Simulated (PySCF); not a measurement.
# CaH (SMILES [CaH]) at FCI/STO-3G

Aim: the vertical doublet–quartet gap of CaH at FCI/STO-3G, from 2 runs. 

The results are computed with PySCF 2.14.0.

11 further runs of the same task are left out: 11 set aside as unsound or not needed.

## (1) Starting point

CaH: 2 atoms, total charge 0, spin state doublet. SMILES: `[CaH]`. Geometry: a GFN2-xTB relaxation, a rough one for these elements and not checked as a minimum.

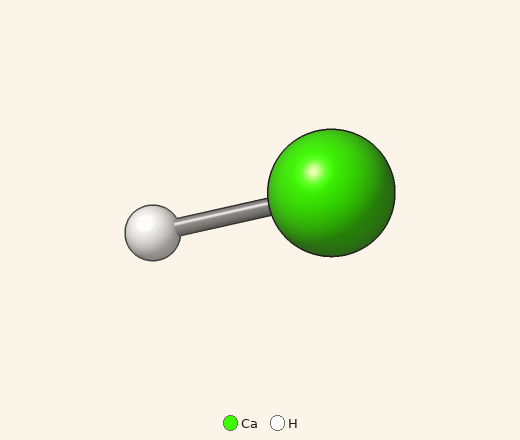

Viewed from a chosen angle; calcium green, hydrogen white.

## (2) A single-point energy at FCI/STO-3G

File calc.py:

```python
# CaH
from pyscf import gto, mcscf

mol = gto.Mole()
mol.atom = 'Ca 0.000000 0.000000 0.000000; H 0.000000 0.000000 2.029880'
mol.verbose = 3
mol.spin = 1
mol.max_memory = 1860
mol.basis = 'sto-3g'
mol.build()

calc0 = mol.ROHF()
calc0.conv_tol = 1e-10
calc0.kernel()
if not calc0.converged:
    calc0 = calc0.newton().run(calc0.mo_coeff, calc0.mo_occ)

cas = mcscf.CASCI(calc0, calc0.mo_coeff.shape[-1] - 5, (mol.nelec[0] - 5, mol.nelec[1] - 5))  # full CI above the frozen core
cas.fix_spin_(ss=0.75)
cas.kernel()
energy = cas.e_tot
print('E = %.10f Eh' % energy)
```

Command:

```console
$ OMP_NUM_THREADS=1 python calc.py
```

What it wrote:

```text
converged SCF energy = -670.482876314485
CASCI E = -670.517489210316  E(CI) = -39.2199401888531  S^2 = 0.7500000
E = -670.5174892103 Eh
```

Run time: 0.72 s. Hardware: 1 thread of Intel Xeon Platinum 8488C (Sapphire Rapids), shared host; peak memory 0.12 GiB.

## (3) The quartet, same level

File calc.py:

```python
from pyscf import gto, mcscf

mol = gto.M(
    atom=[
    ('Ca', (0.000000, 0.000000, 0.000000)),
    ('H', (0.000000, 0.000000, 2.029880)),
],
    spin=3,
    basis='sto-3g',
    verbose=3,
    max_memory=1860,
)

hf = mol.ROHF()
hf.conv_tol = 1e-10
hf.kernel()
if not hf.converged:
    hf = hf.newton().run(hf.mo_coeff, hf.mo_occ)

cas = mcscf.CASCI(hf, hf.mo_coeff.shape[-1] - 5, (mol.nelec[0] - 5, mol.nelec[1] - 5))  # full CI above the frozen core
cas.fix_spin_(ss=3.75)
cas.kernel()
e_final = cas.e_tot
print('Final energy', e_final)
```

Command:

```console
$ OMP_NUM_THREADS=1 python calc.py
```

What it wrote:

```text
converged SCF energy = -670.331833646101
CASCI E = -670.335627098561  E(CI) = -39.0384361242158  S^2 = 3.7500000
Final energy -670.3356270985605
```

Run time: 0.66 s. Hardware: 1 thread of Intel Xeon Platinum 8488C (Sapphire Rapids), shared host; peak memory 0.12 GiB.

## (4) What came out

Level: FCI/STO-3G, 5 core orbitals frozen.

| quantity | value |
| --- | --- |
| doublet: total energy | -670.51749 Eh |
| doublet: dipole moment (Hartree–Fock density) | 1.92 D |
| doublet: correlation energy (5 core orbitals frozen) | -34.6 mEh |
| quartet: total energy | -670.33563 Eh |
| quartet: dipole moment (Hartree–Fock density) | 2.59 D |
| quartet: correlation energy (5 core orbitals frozen) | -3.8 mEh |
| vertical energy of the quartet above the doublet | 4.949 eV |

**Reading.** At this shape the quartet lies 4.95 eV (477 kJ/mol) above the doublet. In a minimal basis such a difference can be off by several eV, whatever the method.
